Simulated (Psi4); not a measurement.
# SiNH4O (SMILES N[SiH]O): UB2PLYP/6-311+G(d,p) (density fitting, density fitting for correlation, sweep point 3)

What is the vertical ionisation energy of SiNH4O at UB2PLYP/6-311+G** (density fitting, density fitting for correlation, sweep point 3)? The job is set up through a Python script.

Program for the calculation: Psi4 1.11.

### 1 The molecule

SiNH4O: 7 atoms, total charge 0, spin state doublet. As SMILES, `N[SiH]O`. Geometry: relaxed at PBE0-D4/def2-TZVP. This is one conformer, not always the lowest.

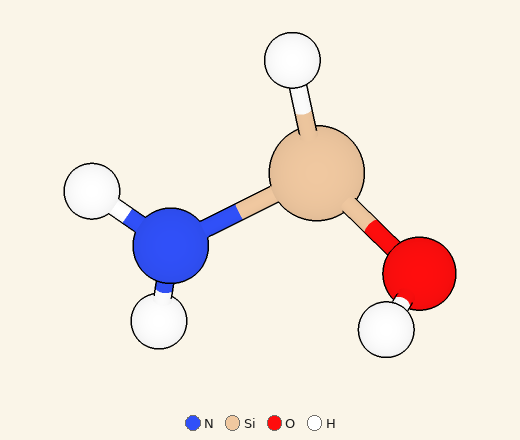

Viewed from a chosen angle; nitrogen blue, silicon light orange, oxygen red, hydrogen white.

### 2 The energy at UB2PLYP/6-311+G(d,p) (density fitting, density fitting for correlation, sweep point 3)

The input, run.py:

```python
import psi4

psi4.set_memory(1600000000)
psi4.set_num_threads(1)
psi4.core.set_output_file('h4nosi.out', False)

geom = psi4.geometry("""
0 2
N     -1.31317068     1.03613683    -1.08697047
Si     0.55387873     0.30046645     1.47644302
O      3.06683653    -1.27065185     0.51079297
H     -0.67255353     2.20738909    -2.44681739
H     -3.18570030     1.27216363    -0.81806244
H     -1.13213492    -1.25080972     3.14582708
H      2.79849542    -2.42338478    -0.86738429
units au
symmetry c1
""")

options = {'basis': '6-311+G**', 'reference': 'uks', 'puream': True, 'scf_type': 'df', 'num_frozen_docc': 7, 'dft_radial_points': 35, 'dft_spherical_points': 110, 'maxiter': 150}
psi4.set_options(options)

E, wfn = psi4.energy('b2plyp', molecule=geom, return_wfn=True)
print(f'total energy {E:.8f} hartree = {E * 27.211386:.5f} eV')
```

Run with:

```sh
python run.py
```

h4nosi.out (excerpt; [...] marks lines left out):

```text
[...]
  Running in c1 symmetry.
[...]
  Nuclear repulsion =  111.033668838006434
[...]
  Multiplicity = 2
[...]
  Nalpha       = 17
  Nbeta        = 16
[...]
    Number of basis functions: 98
[...]
   @DF-UKS iter   1:  -421.24528961782960   -3.99857e-01   9.10833e-03 DIIS/ADIIS
[...]
   @DF-UKS iter   9:  -421.54505878208772   -6.19777e-08   6.34510e-07 DIIS
[...]
   @S^2 Observed:                7.528366212E-01
[...]
    Orbital Energies [Eh]
    ---------------------
    Alpha Occupied:
       1A    -67.248293     2A    -19.723144     3A    -14.828597
       4A     -5.650566     5A     -3.908714     6A     -3.904283
       7A     -3.902913     8A     -1.148757     9A     -0.986058
      10A     -0.643512    11A     -0.579801    12A     -0.560923
      13A     -0.462264    14A     -0.443578    15A     -0.401768
      16A     -0.368822    17A     -0.242311
    Alpha Virtual:
      18A      0.019414    19A      0.033126    20A      0.048733
      21A      0.058908    22A      0.106734    23A      0.111078
      24A      0.130386    25A      0.140347    26A      0.159619
[...]
  @DF-UKS Final Energy:  -421.54505878208772
   => Energetics <=
    Nuclear Repulsion Energy =            111.0336688380064345
    One-Electron Energy =                -802.5080607179795606
    Two-Electron Energy =                 288.0909819123872353
    DFT Exchange-Correlation Energy =     -18.1616488145017776
    Empirical Dispersion Energy =           0.0000000000000000
    VV10 Nonlocal Energy =                  0.0000000000000000
    Total Energy =                       -421.5450587820877217
[...]
 Multipole Moments:
 ------------------------------------------------------------------------------------
     Multipole            Electronic (a.u.)      Nuclear  (a.u.)        Total (a.u.)
 ------------------------------------------------------------------------------------
 L = 1.  Multiply by 2.5417464519 to convert [e a0] to [Debye]
 Dipole X            :          1.7961467           -2.4866306           -0.6904840
 Dipole Y            :          0.3848365           -0.1750497            0.2097868
 Dipole Z            :          0.9580448           -1.5405283           -0.5824835
 Magnitude           :                                                    0.9273972
[...]
```

On the terminal:

```text
total energy -421.70172648 hartree = -11475.08846 eV
```

Wall time 3 s (1 thread of Intel Xeon Platinum 8488C (Sapphire Rapids), shared host); peak memory 0.29 GiB.

### 3 The singlet cation at the same level

The input, job.py:

```python
import psi4

psi4.set_memory(1600000000)
psi4.set_num_threads(1)
psi4.set_output_file('psi4.out', False)

molecule = psi4.geometry("""
1 1
N     -1.31317068     1.03613683    -1.08697047
Si     0.55387873     0.30046645     1.47644302
O      3.06683653    -1.27065185     0.51079297
H     -0.67255353     2.20738909    -2.44681739
H     -3.18570030     1.27216363    -0.81806244
H     -1.13213492    -1.25080972     3.14582708
H      2.79849542    -2.42338478    -0.86738429
units bohr
symmetry c1
""")

psi4.set_options({
    'basis': '6-311+G**',
    'reference': 'rks',
    'puream': True,
    'scf_type': 'df',
    'num_frozen_docc': 7,
    'dft_radial_points': 35,
    'dft_spherical_points': 110,
})

energy_value, wavefunction = psi4.energy('B2PLYP', molecule=molecule, return_wfn=True)
print(f'total energy {energy_value:.8f} hartree = {energy_value * 27.211386:.5f} eV')
for k, v in sorted(psi4.core.scalar_variables().items()):
    print(f'{k:45s} {v:18.10f}')
```

Run with:

```sh
python job.py
```

psi4.out (excerpt; [...] marks lines left out):

```text
[...]
  Running in c1 symmetry.
[...]
  Nuclear repulsion =  111.033668838006434
[...]
  Multiplicity = 1
[...]
  Nalpha       = 16
  Nbeta        = 16
[...]
    Number of basis functions: 98
[...]
   @DF-RKS iter   1:  -420.98038449309098   -1.34952e-01   8.62195e-03 ADIIS/DIIS
[...]
   @DF-RKS iter   9:  -421.25843295110712   -2.05200e-08   3.09218e-07 DIIS
[...]
    Orbital Energies [Eh]
    ---------------------
    Doubly Occupied:
       1A    -67.556969     2A    -19.958440     3A    -15.089550
       4A     -5.954218     5A     -4.211751     6A     -4.207428
       7A     -4.206420     8A     -1.377804     9A     -1.227395
      10A     -0.879192    11A     -0.817905    12A     -0.798283
      13A     -0.702609    14A     -0.670106    15A     -0.630510
      16A     -0.591683
[...]
  @DF-RKS Final Energy:  -421.25843295110712
   => Energetics <=
    Nuclear Repulsion Energy =            111.0336688380064345
    One-Electron Energy =                -793.9181487821958854
    Two-Electron Energy =                 279.6329444834515812
    DFT Exchange-Correlation Energy =     -18.0068974903692052
    Empirical Dispersion Energy =           0.0000000000000000
    VV10 Nonlocal Energy =                  0.0000000000000000
    Total Energy =                       -421.2584329511071246
[...]
 Multipole Moments:
 ------------------------------------------------------------------------------------
     Multipole            Electronic (a.u.)      Nuclear  (a.u.)        Total (a.u.)
 ------------------------------------------------------------------------------------
 L = 1.  Multiply by 2.5417464519 to convert [e a0] to [Debye]
 Dipole X            :          1.4757164           -2.4866306           -1.0109143
 Dipole Y            :          0.9137994           -0.1750497            0.7387496
 Dipole Z            :          1.6503670           -1.5405283            0.1098387
 Magnitude           :                                                    1.2568863
[...]
```

On the terminal:

```text
total energy -421.41845690 hartree = -11467.38030 eV
B2PLYP DOUBLE-HYBRID CORRECTION ENERGY             -0.1600239458
B2PLYP TOTAL ENERGY                              -421.4184568969
CURRENT ENERGY                                   -421.4184568969
CURRENT REFERENCE ENERGY                         -421.2584329511
DD SOLVATION ENERGY                                 0.0000000000
DFT FUNCTIONAL TOTAL ENERGY                      -421.2584329511
DFT TOTAL ENERGY                                 -421.4184568969
DFT VV10 ENERGY                                     0.0000000000
DFT XC ENERGY                                     -18.0068974904
DOUBLE-HYBRID CORRECTION ENERGY                    -0.1600239458
GRID ELECTRONS ALPHA                               15.9999368018
GRID ELECTRONS BETA                                15.9999368018
GRID ELECTRONS TOTAL                               31.9998736037
NUCLEAR REPULSION ENERGY                          111.0336688380
ONE-ELECTRON ENERGY                              -793.9181487822
PCM POLARIZATION ENERGY                             0.0000000000
PE ENERGY                                           0.0000000000
SCF ITERATION ENERGY                             -421.2584329511
SCF ITERATIONS                                      9.0000000000
SCF TOTAL ENERGY                                 -421.2584329511
TWO-ELECTRON ENERGY                               279.6329444835
XC GRID RADIAL POINTS                              35.0000000000
XC GRID SPHERICAL POINTS                          110.0000000000
XC GRID TOTAL POINTS                            26543.0000000000
```

Run time: 2.4 s. Hardware: 1 thread of Intel Xeon Platinum 8488C (Sapphire Rapids), shared host; peak memory 0.29 GiB.

### 4 What came out

Level: UB2PLYP/6-311+G** (density fitting, density fitting for correlation, sweep point 3), 7 core orbitals frozen.

| quantity | value |
| --- | --- |
| doublet SiNH4O: total energy | -421.70173 Eh |
| doublet SiNH4O: HOMO energy (SCF part's orbitals) (highest over α and β) | -6.59 eV |
| doublet SiNH4O: LUMO energy (SCF part's orbitals) (lowest over α and β) | -0.70 eV |
| doublet SiNH4O: ⟨S²⟩ | 0.753 |
| singlet cation: total energy | -421.41846 Eh |
| singlet cation: HOMO energy (SCF part's orbitals) | -16.10 eV |
| singlet cation: LUMO energy (SCF part's orbitals) | -8.89 eV |
| singlet cation: HOMO–LUMO gap (SCF part's orbitals) | 7.21 eV |
| vertical ionisation energy (to the singlet cation) | 7.708 eV |

Removing an electron at fixed nuclei costs 7.71 eV (744 kJ/mol). Only the singlet of the ionised species was computed; a triplet could lie lower.
